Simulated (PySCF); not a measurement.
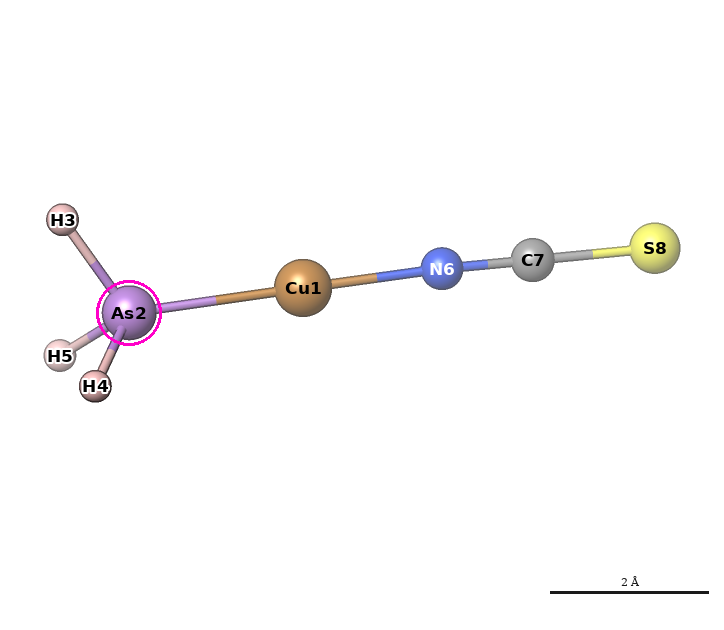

Orthographic view. Distant atoms are faded towards the background colour. The species is neutral and a spin singlet. Computed geometry: PBE0-D3(BJ)/def2-SVP optimisation. No frequency run is at hand to confirm it as a minimum.

Which atoms are bonded to the circled atom?

Answer. The circled atom is As2; it is bonded to Cu1, H3, H4, H5.

Which atom is nearest the viewer?

Answer. H4, 1.5 Å in front of the mean position.

Of As2 and H5, which is nearer the viewer?

Answer. As2; the bond to H5 points away from the viewer, so it looks shorter than its 1.51 Å.

What is the shortest path along bonds from the circled atom to S8?

Answer. As2–Cu1–N6–C7–S8, 4 bonds; through space the two are 6.87 Å apart.

Cost: the PBE0-D3(BJ)/def2-SVP geometry optimisation behind this (8 atoms in its input) took 60 s of wall time on one thread of Arm Neoverse V2, with a peak memory of 0.51 GiB. The host was shared with other jobs, which can slow a run.
